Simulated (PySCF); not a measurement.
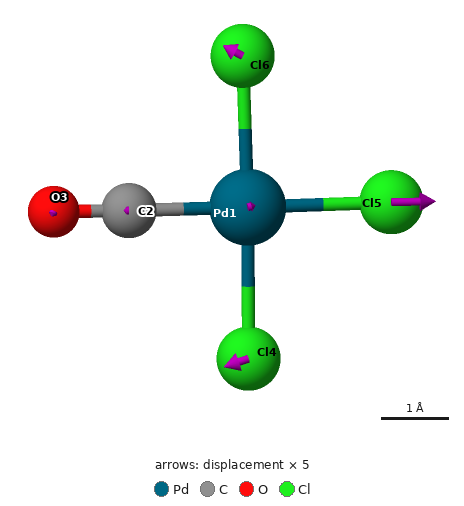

A relaxation of PdCOCl3 (charge −1). The starting structure is drawn; purple arrows show the displacements, 5 times their true length. The two geometries are superimposed by the best rigid fit.

Style: ball-and-stick. Shown face on.

The start comes from GFN2-xTB.

These are results of PBE0-D3(BJ)/def2-SVP geometry optimisation, gas phase (PySCF), not measurements. 

Describe the change and its energy.

The energy falls by 13.5 kJ/mol in 5 geometry steps. Largest force component: 1.9 eV/Å at the start, 0.018 eV/Å at the end. Cl5 moves most after the best rigid fit: 0.14 Å. Largest moves by element: Cl 0.14 Å, Pd 0.03 Å, O 0.02 Å, C 0.02 Å. Some distances before and after: Pd1–Cl5 2.197 → 2.308 Å, Pd1–C2 1.815 → 1.856 Å, Pd1–Cl4 2.306 → 2.338 Å, C2–O3 1.148 → 1.139 Å. Among the angles between lasting bonds that change: Cl4–Pd1–Cl6 178.3° → 173.8°, C2–Pd1–Cl4 89.5° → 86.9°, Cl4–Pd1–Cl5 90.8° → 93.1°. The run took roughly 40 core-seconds on a shared host.

Limits of the set-up: the basis has no diffuse functions, which an anion needs.
